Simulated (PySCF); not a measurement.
# At2 (charge +1, doublet): what the fields show

```xyz
2

At    0.0000    0.0000   -1.3980
At    0.0000    0.0000    1.3980
```

Core potentials replace the inner electrons of At.

All numbers below come from PBE0/cc-pVDZ(-PP), non-relativistic Hamiltonian with scalar-relativistic core potentials where named, at a bond length of 2.796 Å in PySCF.

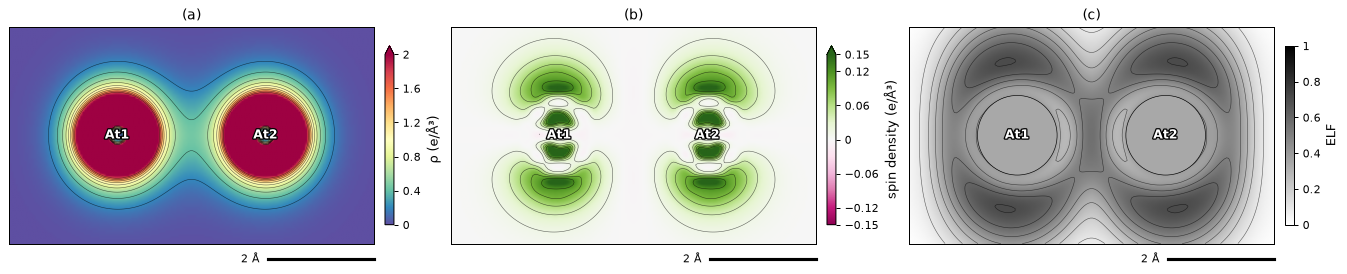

Figure 1. (a) electron density; (b) spin density (α minus β); (c) ELF on a plane that holds the molecular axis. Grey discs cover the atomic cores in the ELF map.

Read the bonding off the picture.

Answer.
- Atoms in the plane: At.
- At–At (2.80 Å): ρ at the midpoint is about 0.44 e/Å³; the ELF reaches about 0.55 near the midpoint.
- The unpaired spin (1 electron) lies mostly on At1 (about 0.5) and At2 (about 0.5), in electrons by Hirshfeld's partition.

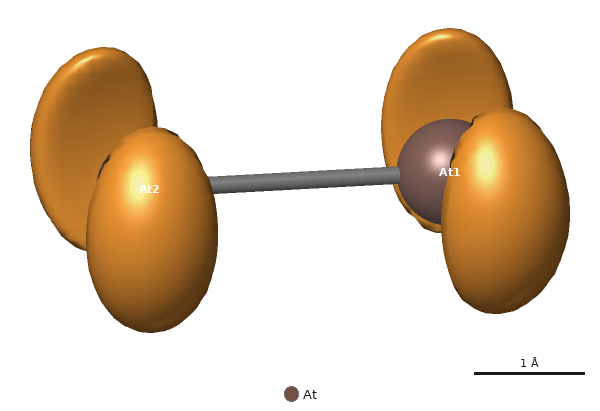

Figure 2. Isosurface of the electron localisation function at 0.8 (orange), seen from one side. Only the valence region is drawn (cores and ρ < 0.01 e/Å³ removed).

Where are the electrons localised?

Answer. At this value the surface marks out four lobes on At, pointing away from the bonds (non-bonding electrons).
